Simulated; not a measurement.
# B on Ir(111): change of the work function, part 2 of 4

Wanted: Δφ(θ) for B/Ir(111), starting from the fcc site.

Plane-wave DFT, PBE, built-in PAW.

So far, work function, upper face (eV): step 2 (the clean slab) 5.49.

**3. The covered slab, k-mesh 4×4×1, coverage 0.111 ML**

System of this step: BIr36 (B/Ir(111)). The cell holds 37 atoms: 36 Ir and 1 B. Cell: a = 8.146 Å, b = 8.146 Å, c = 26.342 Å, α = 90.0°, β = 90.0°, γ = 60.0°. Vacuum lies along c.

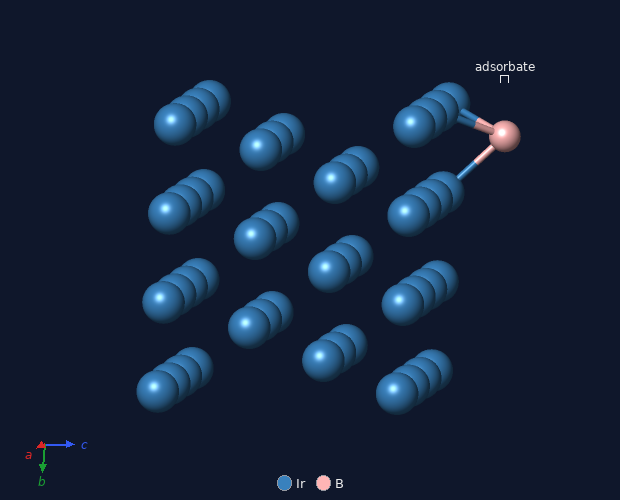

The cell of this step (iridium blue, boron pink). Bonds to atoms that aren't drawn are left out. Some periodic images of atoms are drawn too.

The clean slab as it ended is repeated in the plane and the adsorbate is set on one face; the cell's size fixes the coverage, and the k-mesh shrinks with it to keep the sampling density about even. Adsorbate and upper layers relax, since the dipole depends on the height.

Contents of input.yaml:

```yaml
crystal:
  lattice:
    - [8.1458701194, 0.0, 0.0]
    - [4.0729350597, 7.0545304593, 0.0]
    - [0.0, 0.0, 26.3420946011]
  atoms:
    - { symbol: Ir, position: [0.0, 0.0, 0.3416584799] }
    - { symbol: Ir, position: [0.1111111111, 0.1111111111, 0.4258213025] }
    - { symbol: Ir, position: [0.2222222222, 0.2222222222, 0.5098861489] }
    - { symbol: Ir, position: [0.0, 0.0, 0.5935474425] }
    - { symbol: Ir, position: [0.0, 0.3333333333, 0.3416584799] }
    - { symbol: Ir, position: [0.1111111111, 0.4444444444, 0.4258213025] }
    - { symbol: Ir, position: [0.2222222222, 0.5555555556, 0.5098861489] }
    - { symbol: Ir, position: [0.0, 0.3333333333, 0.5935474425] }
    - { symbol: Ir, position: [0.0, 0.6666666667, 0.3416584799] }
    - { symbol: Ir, position: [0.1111111111, 0.7777777778, 0.4258213025] }
    - { symbol: Ir, position: [0.2222222222, 0.8888888889, 0.5098861489] }
    - { symbol: Ir, position: [0.0, 0.6666666667, 0.5935474425] }
    - { symbol: Ir, position: [0.3333333333, 0.0, 0.3416584799] }
    - { symbol: Ir, position: [0.4444444444, 0.1111111111, 0.4258213025] }
    - { symbol: Ir, position: [0.5555555556, 0.2222222222, 0.5098861489] }
    - { symbol: Ir, position: [0.3333333333, 0.0, 0.5935474425] }
    - { symbol: Ir, position: [0.3333333333, 0.3333333333, 0.3416584799] }
    - { symbol: Ir, position: [0.4444444444, 0.4444444444, 0.4258213025] }
    - { symbol: Ir, position: [0.5555555556, 0.5555555556, 0.5098861489] }
    - { symbol: Ir, position: [0.3333333333, 0.3333333333, 0.5935474425] }
    - { symbol: Ir, position: [0.3333333333, 0.6666666667, 0.3416584799] }
    - { symbol: Ir, position: [0.4444444444, 0.7777777778, 0.4258213025] }
    - { symbol: Ir, position: [0.5555555556, 0.8888888889, 0.5098861489] }
    - { symbol: Ir, position: [0.3333333333, 0.6666666667, 0.5935474425] }
    - { symbol: Ir, position: [0.6666666667, 0.0, 0.3416584799] }
    - { symbol: Ir, position: [0.7777777778, 0.1111111111, 0.4258213025] }
    - { symbol: Ir, position: [0.8888888889, 0.2222222222, 0.5098861489] }
    - { symbol: Ir, position: [0.6666666667, 0.0, 0.5935474425] }
    - { symbol: Ir, position: [0.6666666667, 0.3333333333, 0.3416584799] }
    - { symbol: Ir, position: [0.7777777778, 0.4444444444, 0.4258213025] }
    - { symbol: Ir, position: [0.8888888889, 0.5555555556, 0.5098861489] }
    - { symbol: Ir, position: [0.6666666667, 0.3333333333, 0.5935474425] }
    - { symbol: Ir, position: [0.6666666667, 0.6666666667, 0.3416584799] }
    - { symbol: Ir, position: [0.7777777778, 0.7777777778, 0.4258213025] }
    - { symbol: Ir, position: [0.8888888889, 0.8888888889, 0.5098861489] }
    - { symbol: Ir, position: [0.6666666667, 0.6666666667, 0.5935474425] }
    - { symbol: B, position: [0.1111111111, 0.1111111111, 0.6583415201] }
kpoints:
  mp_grid: { grid: [4, 4, 1] }
hamiltonian:
  xc: pbe
scf:
  occupations: { method: fermi_dirac, width: 0.1 }
  convergence: { dr2_threshold: 1.0e-08 }
efield:
  axis: 3
  dipole_correction: true
  ramp_position: 0.97
  ramp_width: 0.06
relax:
  f_tol: 0.02
  max_steps: 60
  constraints:
    - { sites: [0, 1, 4, 5, 8, 9, 12, 13, 16, 17, 20, 21, 24, 25, 28, 29, 32, 33] }
output:
  write_potential: true
  write_density: true
  volumetric_format: npy
```

Command:

```bash
> dft run input.yaml --threads 4 --pin off --max-ram 16384MiB --backend cpu --events-out ev --progress --plain --runs-dir out
```

Numbers of over 12 decimals in the logs are rounded to 6 here.

What it wrote:

```text
[...]
Crystal: 37 atoms, lattice volume = 1513.756 Å³
Basis set: ecut = 420 eV, 29507 PW (Γ), exchange–correlation on 120×120×360 points (8 copies of the dense FFT grid, shifted against one another)
Bands: 369, of which v1, the nominal top of the filled ones, is band 308 counted from 1 (307 counted from 0)
Symmetry: 6 space group operations
[...]
k-points: 4 of 16 (time reversal used)
[...]
SCF iter   1: F=—  HF=-429810.485628 eV  |F-HF|=—  |Δ(HF+E_count)|=         —  Δρ=7.69e-3  dr2=7.07e0  ethr=1.77e-3  p=0.018 e·Å  D=2.18e-3 V/Å  ΔV_dip=-0.06 eV  dr2_dipole=8.50e-1  V_vac-E_F(+/−)=5.16/5.22 eV  ⟨swp⟩=7.5  Hψ=6116  notcnv=0  defer=47
[...]
SCF iter  10: F=-429810.346285 eV  HF=-429810.346285 eV  |F-HF|=2.82e-8  |Δ(HF+E_count)|=   1.07e-7  Δρ=3.84e-7  dr2=3.70e-9  ethr=1.63e-12  p=-0.005 e·Å  D=-6.27e-4 V/Å  ΔV_dip=0.02 eV  dr2_dipole=1.16e-10  V_vac-E_F(+/−)=5.53/5.51 eV  ⟨swp⟩=10.0  Hψ=10341  notcnv=0
SCF 1 converged in 10 iterations: F = -429810.346285 eV  dr2 = 3.70e-9
[...]
relax step   1: F+E_penalty+E_count = -429810.34628524 eV  Δ(F+E_penalty+E_count) = +0.000e0 eV  max|allowed force component| = 3.674e0 eV/Å  Δτ_max = 0.0000 Å  (10 SCF iters, accepted)
[...]
SCF iter  10: F=-429811.336347 eV  HF=-429811.336347 eV  |F-HF|=1.01e-7  |Δ(HF+E_count)|=   3.41e-7  Δρ=5.46e-7  dr2=5.36e-9  ethr=1.63e-12  p=0.014 e·Å  D=1.69e-3 V/Å  ΔV_dip=-0.04 eV  dr2_dipole=1.69e-11  V_vac-E_F(+/−)=5.46/5.50 eV  ⟨swp⟩=8.2  Hψ=10725  notcnv=0
SCF 2 converged in 10 iterations: F = -429811.336347 eV  dr2 = 5.36e-9
[...]
relax step   2: F+E_penalty+E_count = -429811.33634664 eV  Δ(F+E_penalty+E_count) = -9.901e-1 eV  max|allowed force component| = 2.276e0 eV/Å  Δτ_max = 0.1934 Å  (10 SCF iters, accepted)
SCF iter   1: F=—  HF=-429811.658605 eV  |F-HF|=—  |Δ(HF+E_count)|=         —  Δρ=3.74e-3  dr2=7.88e-1  ethr=1.48e-3  p=0.014 e·Å  D=1.69e-3 V/Å  ΔV_dip=-0.04 eV  dr2_dipole=1.57e-1  V_vac-E_F(+/−)=5.47/5.51 eV  ⟨swp⟩=4.8  Hψ=2891  notcnv=0  defer=69
[...]
SCF iter  10: F=-429811.580000 eV  HF=-429811.580000 eV  |F-HF|=3.37e-8  |Δ(HF+E_count)|=   1.02e-7  Δρ=3.07e-7  dr2=2.17e-9  ethr=1.63e-12  p=0.017 e·Å  D=2.04e-3 V/Å  ΔV_dip=-0.05 eV  dr2_dipole=3.14e-11  V_vac-E_F(+/−)=5.45/5.50 eV  ⟨swp⟩=10.0  Hψ=10047  notcnv=0
SCF 3 converged in 10 iterations: F = -429811.580000 eV  dr2 = 2.17e-9
relax step   3: F+E_penalty+E_count = -429811.58000002 eV  Δ(F+E_penalty+E_count) = -2.437e-1 eV  max|allowed force component| = 6.346e-1 eV/Å  Δτ_max = 0.1948 Å  (10 SCF iters, accepted)
[...]
relax step   4: F+E_penalty+E_count = -429811.60860314 eV  Δ(F+E_penalty+E_count) = -2.860e-2 eV  max|allowed force component| = 9.036e-2 eV/Å  Δτ_max = 0.0376 Å  (9 SCF iters, accepted)
SCF iter   1: F=—  HF=-429811.609061 eV  |F-HF|=—  |Δ(HF+E_count)|=         —  Δρ=3.38e-4  dr2=5.55e-3  ethr=7.01e-6  p=0.018 e·Å  D=2.20e-3 V/Å  ΔV_dip=-0.06 eV  dr2_dipole=1.87e-3  V_vac-E_F(+/−)=5.44/5.50 eV  ⟨swp⟩=2.2  Hψ=2557  notcnv=0  defer=68
[...]
SCF iter   8: F=-429811.610439 eV  HF=-429811.610439 eV  |F-HF|=1.64e-8  |Δ(HF+E_count)|=   4.27e-8  Δρ=3.41e-7  dr2=1.45e-9  ethr=1.63e-12  p=0.018 e·Å  D=2.18e-3 V/Å  ΔV_dip=-0.06 eV  dr2_dipole=3.19e-11  V_vac-E_F(+/−)=5.44/5.50 eV  ⟨swp⟩=9.5  Hψ=9987  notcnv=0
SCF 5 converged in 8 iterations: F = -429811.610439 eV  dr2 = 1.45e-9
[...]
relax step   5: F+E_penalty+E_count = -429811.61043853 eV  Δ(F+E_penalty+E_count) = -1.835e-3 eV  max|allowed force component| = 1.100e-2 eV/Å  Δτ_max = 0.0063 Å  (8 SCF iters, accepted)
NSCF: frozen V_eff on 4 k-points
[...]
SCF converged after 8 iterations
Free energy (F): -429811.610439 eV
[...]
Internal energy: -429810.354824 eV  (E = F + TS)
E sigma→0 (E₀):  -429810.982631 eV
Entropy (-TS):   -1.255614 eV (-33.936 meV/atom)
Fermi energy:    5.095890 eV
Dipole field:    D = 0.002186 V/Å  (p = 0.018283 e·Å, saw-weighted, corrected)
Work function:   Φ+ = 5.4412 eV   Φ− = 5.4988 eV
[...]
--- Forces (eV/Å), atoms counted from 1 ---
  atom   1  Ir     0.04169639     0.02407342     0.12027108
  atom   2  Ir     0.00000000    -0.00000000    -0.03574161
  atom   3  Ir     0.00347947     0.00200887    -0.00681890
  atom   4  Ir    -0.00304254    -0.00175661     0.00338950
  atom   5  Ir     0.00000000    -0.04814684     0.12027108
  atom   6  Ir    -0.00291300    -0.04577316    -0.07338744
  atom   7  Ir    -0.00122404     0.00070670     0.00528119
  atom   8  Ir    -0.00000000     0.00351322     0.00338950
  atom   9  Ir     0.03769003    -0.02176035     0.27596796
  atom  10  Ir     0.03818422     0.02540931    -0.07338744
  atom  11  Ir    -0.00000000    -0.00401775    -0.00681890
  atom  12  Ir     0.00854973    -0.00493619    -0.01100240
  atom  13  Ir    -0.04169639     0.02407342     0.12027108
  atom  14  Ir    -0.04109721     0.02036385    -0.07338744
  atom  15  Ir    -0.00000000    -0.00141340     0.00528119
  atom  16  Ir     0.00304254    -0.00175661     0.00338950
  atom  17  Ir     0.00926591     0.00534968     0.06123226
  atom  18  Ir    -0.00000000    -0.00000000    -0.14180105
  atom  19  Ir     0.00122404     0.00070670     0.00528119
  atom  20  Ir    -0.00170775    -0.00098597     0.00155158
  atom  21  Ir     0.00000000    -0.01069935     0.06123226
  atom  22  Ir    -0.03818422     0.02540931    -0.07338744
  atom  23  Ir     0.00242912    -0.00140245     0.00471774
  atom  24  Ir    -0.00000000     0.00197193     0.00155158
  atom  25  Ir     0.00000000     0.04352070     0.27596796
  atom  26  Ir     0.04109721     0.02036385    -0.07338744
  atom  27  Ir    -0.00347947     0.00200887    -0.00681890
  atom  28  Ir    -0.00000000     0.00987237    -0.01100240
  atom  29  Ir    -0.00926591     0.00534968     0.06123226
  atom  30  Ir     0.00291300    -0.04577316    -0.07338744
  atom  31  Ir    -0.00000000     0.00280491     0.00471774
  atom  32  Ir     0.00170775    -0.00098597     0.00155158
  atom  33  Ir    -0.03769003    -0.02176035     0.27596796
  atom  34  Ir    -0.00000000    -0.00000000    -0.73946141
  atom  35  Ir    -0.00242912    -0.00140245     0.00471774
  atom  36  Ir    -0.00854973    -0.00493619    -0.01100240
  atom  37  B     -0.00000000     0.00000000    -0.00644310
  max |Σ_I F_I| component: 1.80e-6 eV/Å
--- Band table (eV) ---
  k-point 0: bands = [... 304 lower, 4.8677, 4.8682, 4.9209, 4.9209, 4.9613, 5.0197, 5.0949, 5.0949, ... 57 higher]
  k-point 1: bands = [... 304 lower, 4.8706, 4.9178, 5.0816, 5.1257, 5.1272, 5.1927, 5.2391, 5.2937, ... 57 higher]
  k-point 2: bands = [... 304 lower, 4.9567, 5.0245, 5.0706, 5.1505, 5.1516, 5.1810, 5.2012, 5.2800, ... 57 higher]
  k-point 3: bands = [... 304 lower, 4.9518, 5.0606, 5.1385, 5.2322, 5.2822, 5.3291, 5.3564, 5.4411, ... 57 higher]
--- Relaxed structure (5 steps of the walk, 5 accepted, 0 SCFs on fresh bases) ---
  F+E_penalty+E_count = -429811.61043853 eV   max|allowed force component| = 1.100e-2 eV/Å
  atoms:
    - { symbol: Ir, position: [1.1111113280699723e-11, 1.1111113280699722e-11, 0.341658] }
    - { symbol: Ir, position: [0.111111, 0.111111, 0.425821] }
    - { symbol: Ir, position: [0.221485, 0.221485, 0.510304] }
    - { symbol: Ir, position: [-0.00447122, -0.00447122, 0.597682] }
    - { symbol: Ir, position: [1.1111084274872951e-11, 0.333333, 0.341658] }
    - { symbol: Ir, position: [0.111111, 0.444444, 0.425821] }
    - { symbol: Ir, position: [0.221534, 0.555900, 0.509931] }
    - { symbol: Ir, position: [-0.00447122, 0.342276, 0.597682] }
    - { symbol: Ir, position: [-2.2222224060897133e-11, 0.666667, 0.341658] }
    - { symbol: Ir, position: [0.111111, 0.777778, 0.425821] }
    - { symbol: Ir, position: [0.221485, 0.890364, 0.510304] }
    - { symbol: Ir, position: [0.000224893, 0.666554, 0.593134] }
    - { symbol: Ir, position: [0.333333, 1.1111113280699722e-11, 0.341658] }
    - { symbol: Ir, position: [0.444444, 0.111111, 0.425821] }
    - { symbol: Ir, position: [0.555900, 0.221534, 0.509931] }
    - { symbol: Ir, position: [0.342276, -0.00447122, 0.597682] }
    - { symbol: Ir, position: [0.333333, 0.333333, 0.341658] }
    - { symbol: Ir, position: [0.444444, 0.444444, 0.425821] }
    - { symbol: Ir, position: [0.555900, 0.555900, 0.509931] }
    - { symbol: Ir, position: [0.335590, 0.335590, 0.593449] }
    - { symbol: Ir, position: [0.333333, 0.666667, 0.341658] }
    - { symbol: Ir, position: [0.444444, 0.777778, 0.425821] }
    - { symbol: Ir, position: [0.555922, 0.888706, 0.509336] }
    - { symbol: Ir, position: [0.335590, 0.662154, 0.593449] }
    - { symbol: Ir, position: [0.666667, -2.2222204306928902e-11, 0.341658] }
    - { symbol: Ir, position: [0.777778, 0.111111, 0.425821] }
    - { symbol: Ir, position: [0.890364, 0.221485, 0.510304] }
    - { symbol: Ir, position: [0.666554, 0.000224893, 0.593134] }
    - { symbol: Ir, position: [0.666667, 0.333333, 0.341658] }
    - { symbol: Ir, position: [0.777778, 0.444444, 0.425821] }
    - { symbol: Ir, position: [0.888706, 0.555922, 0.509336] }
    - { symbol: Ir, position: [0.662154, 0.335590, 0.593449] }
    - { symbol: Ir, position: [0.666667, 0.666667, 0.341658] }
    - { symbol: Ir, position: [0.777778, 0.777778, 0.425821] }
    - { symbol: Ir, position: [0.888706, 0.888706, 0.509336] }
    - { symbol: Ir, position: [0.666554, 0.666554, 0.593134] }
    - { symbol: B, position: [0.111111, 0.111111, 0.642735] }
```

Elapsed: 10 min, on 4 threads of Arm Neoverse V1, shared host; peak memory 9.3 GiB.

The steps of the relaxation:

```csv
step,energy less that of the first step (eV),largest force component (eV/Å)
1,0.0000,3.6735
2,-0.9901,2.2755
3,-1.2337,0.6346
4,-1.2623,0.0904
5,-1.2642,0.0110
```

Forces are held to the 6 operations that the run works with; a distortion that breaks them can't arise in this run.

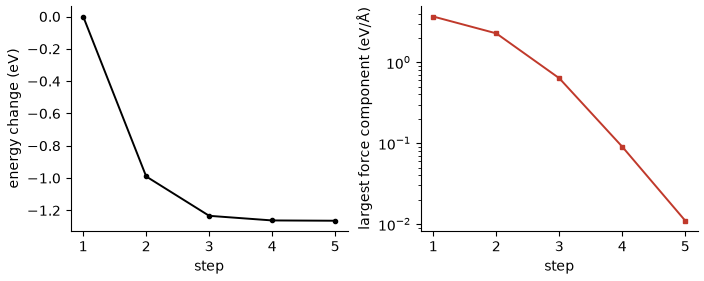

Energy and largest force along the relaxation.

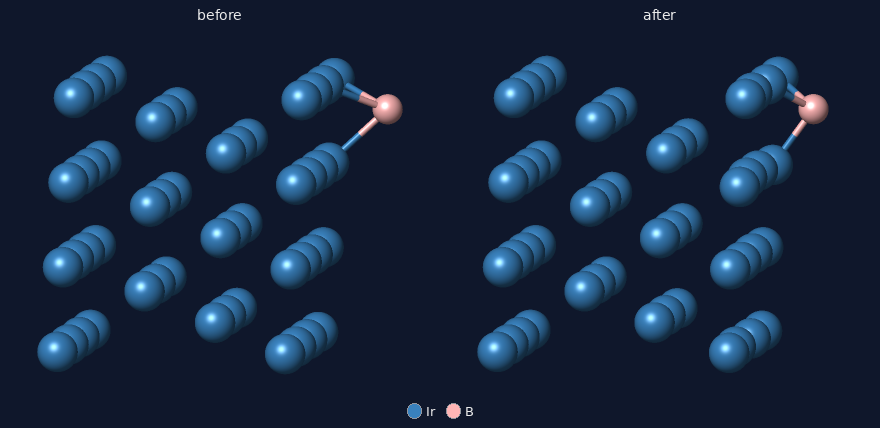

The structure before and after the relaxation, drawn at the same scale. Bonds to atoms that aren't drawn are left out.

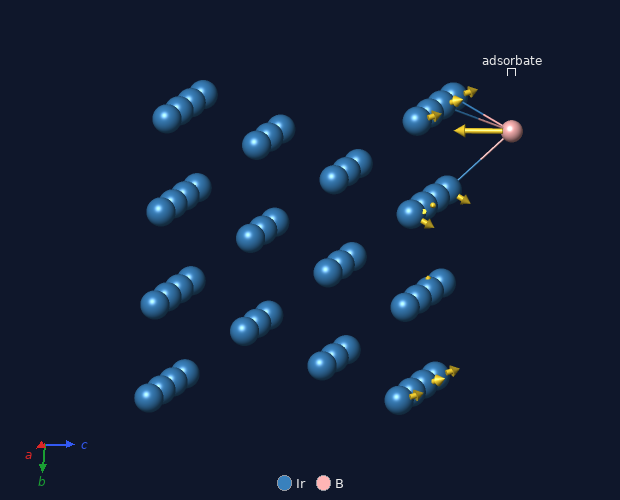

Displacements in the relaxation, exaggerated; the longest in the cell stands for 0.41 Å. Bonds to atoms that aren't drawn are left out. Some periodic images of atoms are drawn too.

The atoms that moved most (Å):

```csv
atom,dx,dy,dz,length
B37,0.000,0.000,-0.411,0.411
Ir8,0.000,0.063,0.109,0.126
Ir4,-0.055,-0.032,0.109,0.126
Ir16,0.055,-0.032,0.109,0.126
Ir32,-0.028,0.016,-0.003,0.032
Ir24,0.000,-0.032,-0.003,0.032
Ir20,0.028,0.016,-0.003,0.032
Ir11,0.000,0.010,0.011,0.015
```

The relaxed structure:

```cif
data_structure
_symmetry_space_group_name_H-M 'P 1'
_symmetry_Int_Tables_number 1
_cell_length_a 8.1459
_cell_length_b 8.1459
_cell_length_c 26.3421
_cell_angle_alpha 90.000
_cell_angle_beta 90.000
_cell_angle_gamma 60.000
_cell_volume 1513.76
loop_
_atom_site_label
_atom_site_type_symbol
_atom_site_fract_x
_atom_site_fract_y
_atom_site_fract_z
_atom_site_occupancy
Ir1 Ir 0.00000 0.00000 0.34166 1
Ir2 Ir 0.11111 0.11111 0.42582 1
Ir3 Ir 0.22148 0.22148 0.51030 1
Ir4 Ir 0.99553 0.99553 0.59768 1
Ir5 Ir 0.00000 0.33333 0.34166 1
Ir6 Ir 0.11111 0.44444 0.42582 1
Ir7 Ir 0.22153 0.55590 0.50993 1
Ir8 Ir 0.99553 0.34228 0.59768 1
Ir9 Ir 0.00000 0.66667 0.34166 1
Ir10 Ir 0.11111 0.77778 0.42582 1
Ir11 Ir 0.22148 0.89036 0.51030 1
Ir12 Ir 0.00022 0.66655 0.59313 1
Ir13 Ir 0.33333 0.00000 0.34166 1
Ir14 Ir 0.44444 0.11111 0.42582 1
Ir15 Ir 0.55590 0.22153 0.50993 1
Ir16 Ir 0.34228 0.99553 0.59768 1
Ir17 Ir 0.33333 0.33333 0.34166 1
Ir18 Ir 0.44444 0.44444 0.42582 1
Ir19 Ir 0.55590 0.55590 0.50993 1
Ir20 Ir 0.33559 0.33559 0.59345 1
Ir21 Ir 0.33333 0.66667 0.34166 1
Ir22 Ir 0.44444 0.77778 0.42582 1
Ir23 Ir 0.55592 0.88871 0.50934 1
Ir24 Ir 0.33559 0.66215 0.59345 1
Ir25 Ir 0.66667 0.00000 0.34166 1
Ir26 Ir 0.77778 0.11111 0.42582 1
Ir27 Ir 0.89036 0.22148 0.51030 1
Ir28 Ir 0.66655 0.00022 0.59313 1
Ir29 Ir 0.66667 0.33333 0.34166 1
Ir30 Ir 0.77778 0.44444 0.42582 1
Ir31 Ir 0.88871 0.55592 0.50934 1
Ir32 Ir 0.66215 0.33559 0.59345 1
Ir33 Ir 0.66667 0.66667 0.34166 1
Ir34 Ir 0.77778 0.77778 0.42582 1
Ir35 Ir 0.88871 0.88871 0.50934 1
Ir36 Ir 0.66655 0.66655 0.59313 1
B37 B 0.11111 0.11111 0.64274 1
```

This step gave:

```
energy at zero smearing        : -429810.9826 eV
work function, upper face      : 5.441 eV
work function, lower face      : 5.499 eV
dipole along the normal        : 0.01828 e·Å
step between the vacuum levels : -0.05757 eV
```

Running mean over 2.217 Å of the planar mean; the ramp of the sawtooth is left out. Table of electron's electrostatic potential energy less the Fermi level by z:

```
z (Å)  electron's electrostatic potential energy less the Fermi level (eV)
    4                                                                 5.50
    5                                                                 5.49
    6                                                                 5.42
    7                                                                 4.27
    8                                                                -5.50
    9                                                                -12.7
   10                                                                -13.3
   11                                                                -13.5
   12                                                                -13.6
   13                                                                -13.6
   14                                                                -13.3
   15                                                                -13.1
   16                                                                -12.2
   17                                                                -1.83
   18                                                                 4.58
   19                                                                 5.38
   20                                                                 5.44
   21                                                                 5.44
   22                                                                 5.44
   23                                                                 5.44
```

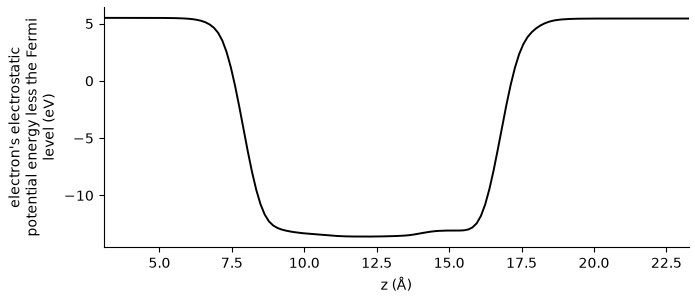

Electron's electrostatic potential energy less the Fermi level against z.

The relaxation took 5 steps and lowered the energy by 1.3 eV; the largest force on the free atoms ends at 0.011 eV/Å.

The covered face has 5.44 eV, -0.05 eV against the clean one; the bare back face has moved by +0.00 eV, a measure of how thin the slab is.

(Part 2 of 4 ends here.)

[Logs are printed without paths, hosts, clocks, repeated set-up lines and the standing remarks that a program may print on its own settings, such as how far it seeks lower states.]

[Hosts, paths, dates, database ids (printed as entryN), source tags and the programs' standing remarks are cut or masked in the printed files.]

[Maps of the electrostatic potential energy from the program leave out the sawtooth potential of an applied field or a dipole correction, so their vacuum need not be flat; planar profiles and work functions include it.]
